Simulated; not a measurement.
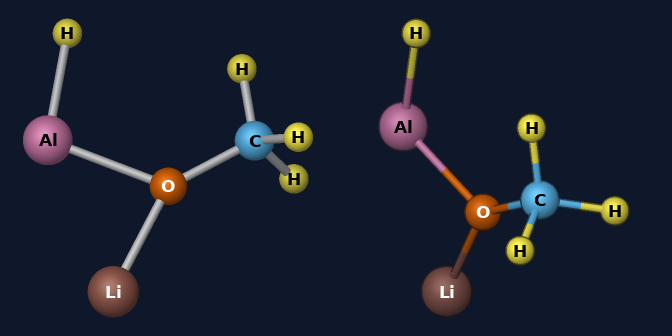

Both panels show the same species.

Computed geometry: PBE0-D4/def2-TZVP optimisation. No frequency run is at hand to confirm it as a minimum.

Give the formula.

CH4AlLiO, 8 atoms: 1 carbon, 4 hydrogen, 1 aluminium, 1 lithium and 1 oxygen.

How many bonds of each kind are drawn?

3 C–H, 1 Al–O, 1 Al–H, 1 C–O, 1 Li–O. Sticks follow a distance rule.

What is the point group of this geometry?

Cs.

How many atoms are distinct by symmetry?

7: 1 Li, 1 Al, 1 O, 1 C, 1 H, 1 H, 2 H.

The parts below concern this one geometry. Atoms keep their numbers from picture to picture.

**Shape**

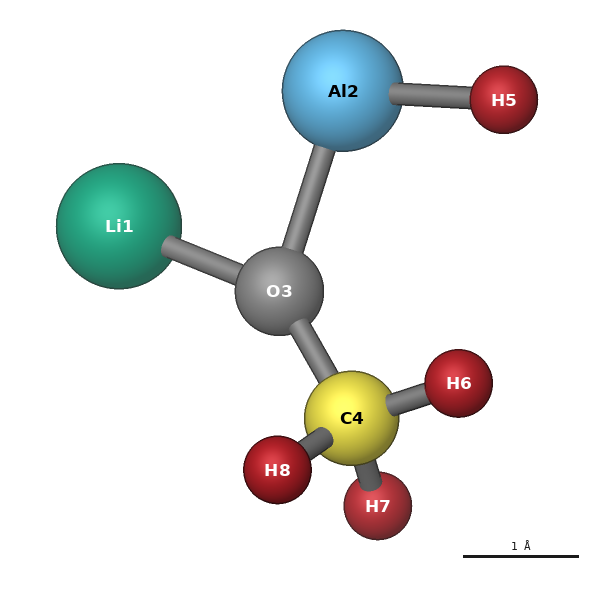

Atoms carry their numbers in the input. No frequency run is at hand to confirm it as a minimum.

Estimate the angles O3–Al2–H5, Li1–O3–Al2, Li1–O3–C4, Al2–O3–C4, O3–C4–H6, O3–C4–H7, H6–C4–H7, H7–C4–H8.

```json
{"angle": "O3–Al2–H5", "degrees": "101.6"}
{"angle": "Li1–O3–Al2", "degrees": "85.4"}
{"angle": "Li1–O3–C4", "degrees": "145.9"}
{"angle": "Al2–O3–C4", "degrees": "128.7"}
{"angle": "O3–C4–H6", "degrees": "110.4"}
{"angle": "O3–C4–H7", "degrees": "110.7"}
{"angle": "H6–C4–H7", "degrees": "108.4"}
{"angle": "H7–C4–H8", "degrees": "108.1"}
```

**Electronic properties**

No frequency run is at hand to confirm it as a minimum. Level of theory: RKS PBE0-D4/def2-TZVPP.

What is the HOMO energy (Kohn–Sham orbital)?

−4.59 eV.

Give the dispersion correction at this level.

−10.4 kJ/mol.

What is the LUMO energy (Kohn–Sham orbital)?

−1.06 eV.

**Charges**

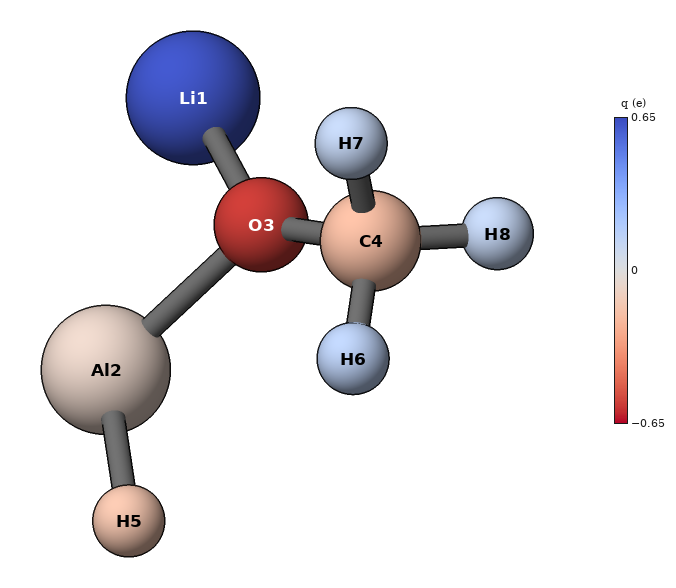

Atoms are coloured by their Mulliken charges. No frequency run is at hand to confirm it as a minimum. Properties computed with RKS PBE0-D4/def2-TZVP.

Which atom carries the highest charge (most positive or least negative)?

Li1 (0.62 e).

And the lowest?

O3 (−0.57 e).

Give the Mulliken charges atom by atom.

```json
{"atom": "Li1", "value (e)": "0.62"}
{"atom": "Al2", "value (e)": "−0.07"}
{"atom": "O3", "value (e)": "−0.57"}
{"atom": "C4", "value (e)": "−0.19"}
{"atom": "H5", "value (e)": "−0.16"}
{"atom": "H6", "value (e)": "0.14"}
{"atom": "H7", "value (e)": "0.11"}
{"atom": "H8", "value (e)": "0.11"}
```

**Dipole moment**

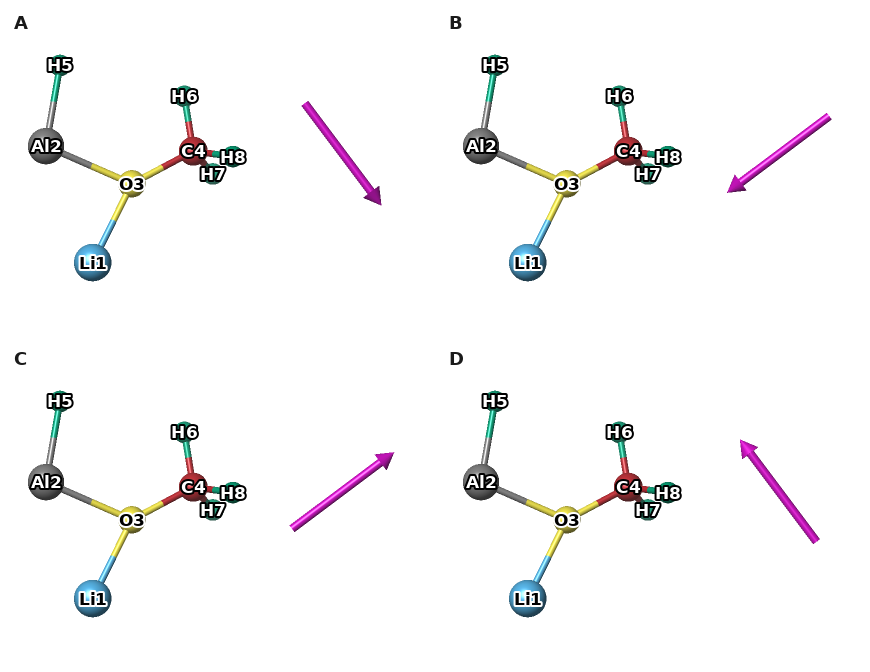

The same molecule four times, each with an arrow. No frequency run is at hand to confirm it as a minimum. Properties computed with RKS PBE0-D4/def2-TZVP.

Which arrow points along the dipole moment, from the negative to the positive end?

A. The dipole moment is 5.28 D; it points from the side of H5 to the side of Li1, H7, H8 (the outermost atoms at the two ends).

Mulliken values depend strongly on the basis set and can even reverse the polarity of a bond.

Wall-clock times with 8 atoms in the input: PBE0-D4/def2-TZVPP, 2.2 s; PBE0-D4/def2-TZVP, 15 s. They ran on 2 threads of Intel Xeon Platinum 8375C. Launch command: `dft run in.yaml --threads 2 --pin off --events-out ev --progress --plain --max-ram 4352MiB`. The times give a sense of scale, and aren't a controlled comparison. The hosts were shared with other jobs. The program was a development build.
